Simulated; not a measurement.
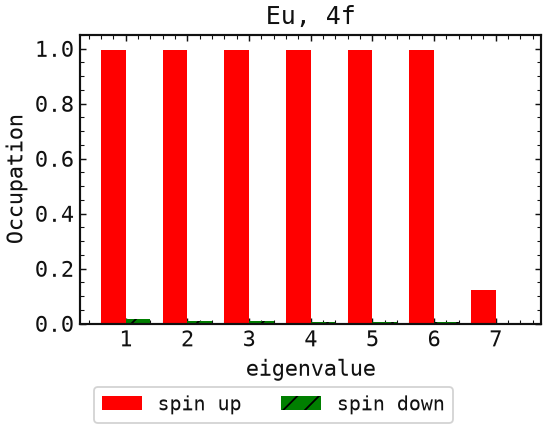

Eigenvalues of the local occupation matrix of the f shell (Löwdin-orthogonalised atomic projectors).

System: EuCuO$_{2}$, space group R-3m (No. 166), 4 atoms in the cell, NaFeO2 type.

DFT PBE+U by linear response, scalar-relativistic, plane waves, PAW, spin-polarised, 8×8×8 k mesh, 420 eV cutoff.

Question: What configuration do these occupations show?

Answer: Counting eigenvalues over 0.6 as filled, Eu has 6 filled f states (f⁶), 6 up and 0 down; the eigenvalues sum to 6.1. The small eigenvalues come from mixing with neighbours' orbitals.

The cell is at −13 GPa in this functional. Spin-orbit coupling is left out, which matters for Eu. Open shells can settle in several states, and this one need not be the lowest.

The run behind this (4 atoms in its input) needed 6.9 min on 4 threads of Arm Neoverse N1, with a peak memory of 2 GiB. The host was shared, so the time is rough. The program was a development build.
